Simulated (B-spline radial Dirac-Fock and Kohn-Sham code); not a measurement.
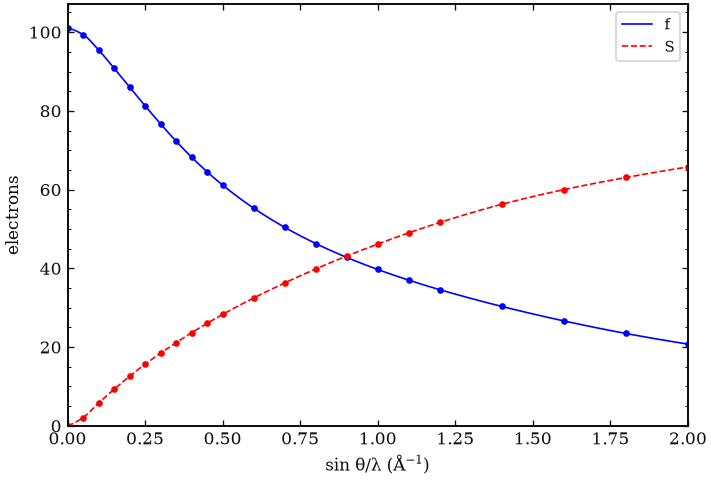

The X-ray form factor f and the incoherent scattering function S against sin θ/λ. Species: the mendelevium atom in the configuration [Rn] 5f11 6d2 7s2, which is not the ground configuration. The calculation used the spherical Dirac–Fock density (average of configuration), S by Waller and Hartree (a B-spline radial atomic code).

What is f at sin θ/λ = 1.00 Å⁻¹?

Answer. 39.7 electrons.

Where do f and S cross?

Answer. Between sin θ/λ = 0.80 Å⁻¹ and sin θ/λ = 0.90 Å⁻¹.
